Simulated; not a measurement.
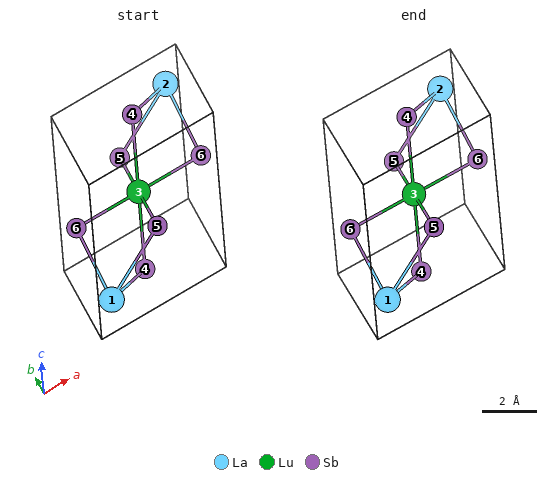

The structure of a crystal of La$_{2}$LuSb$_{3}$ (built on the Mg2SiNi3-166 type type) before (left) and after (right) a relaxation, at one scale.

Style: ball-and-stick. Shown: the cell of the calculation, from a free direction.

All numbers below come from an electronic-structure code, DFT, r2SCAN+rVV10, plane waves, PAW. Settings: plane-wave cutoff 500 eV; k-point mesh 4 × 4 × 4; occupations fermi dirac; smearing width 0.03 eV; no spin polarisation; cell and atoms relaxed; force threshold 0.01 eV/Å; at most 120 steps.

Q: Summarise the run.

A: The energy falls by 8.4 meV per atom in 5 accepted moves (6 points after the start). Largest force component: 0.039 eV/Å at the start, 0.00076 eV/Å at the end. Pressure: 1.67 GPa at the start and −0.01 GPa at the end. The SCF was repeated once at an unchanged geometry on a basis and grid sized afresh for the cell, which shifted the energy by 0.2 meV per atom at most. The largest moves relative to the cell, 0.028 Å, are those of La1 and La2. La1 goes along [1 1 1]. Sb and Lu stay in place. Cell: a = b = c 5.855 → 5.880 Å (+0.4 %), α 69.7° → 71.9°, β 69.7° → 71.9°, γ 69.7° → 71.9°. Volume +4.5 %. Among the contacts that change: La1–Sb4 3.792 → 3.882 Å, La1–Sb4 (another image) 3.254 → 3.233 Å, Lu3–Sb4 2.928 → 2.940 Å, La1–La2 3.560 → 3.556 Å. Bond angles that change, for instance: Sb4–Lu3–Sb5 69.7° → 71.9°, Sb4–Lu3–Sb5 110.3° → 108.1°. The space group stays R-3m (No. 166).

Timing: the r2SCAN+rVV10 relaxation behind this (6 atoms in its input) needed 1.8 min of wall time on 2 threads of Arm Neoverse V1, with a peak memory of 1.1 GiB. Launch command: `dft run input.yaml --threads 2 --pin off --max-ram 2211MiB --backend cpu --events-out ev --progress --plain --runs-dir out`. The host was shared with other jobs. The program was a development build.
